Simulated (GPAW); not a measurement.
# Cu chain with a Na atom on top of one atom: one junction, four ways to compute it

The conductance of a Cu chain with a Na atom on top of one atom at zero bias, for electrons of each energy, on one geometry (GPAW), by PBE and DZP basis; PBE and SZP basis; PBE and SZ basis; LDA and DZP basis. SZ, SZP and DZP are atomic-orbital bases of growing size. The atoms stand where they were built, without relaxation. Both spins are treated alike.

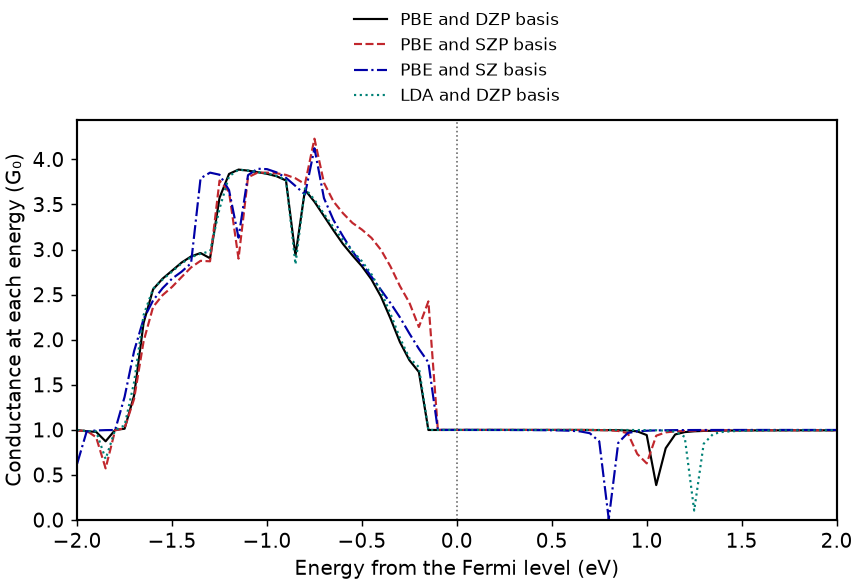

| run | conductance at the Fermi level (G₀ = 2e²/h) |
| --- | --- |
| PBE and DZP basis | 0.999 |
| PBE and SZP basis | 0.999 |
| PBE and SZ basis | 0.999 |
| LDA and DZP basis | 0.999 |

At the Fermi level the conductances lie within 1 % of each other. The largest difference from the first one anywhere in the window is 1.4 G₀. Peaks and dips narrower than the step between energies can be missed or misdrawn.

Measured cost of this study's runs, whether or not they are used above (GPAW, transmission, NaCu11, 12 atoms, k-mesh 1×1×3, transverse mesh 1×1), all on 1 thread of Arm Neoverse V2, shared host:

| level | basis | wall time |
| --- | --- | --- |
| PBE, LCAO | dzp | 34 s |
| PBE, LCAO | szp(dzp) | 30 s |
| PBE, LCAO | sz(dzp) | 25 s |
| LDA, LCAO | dzp | 32 s |
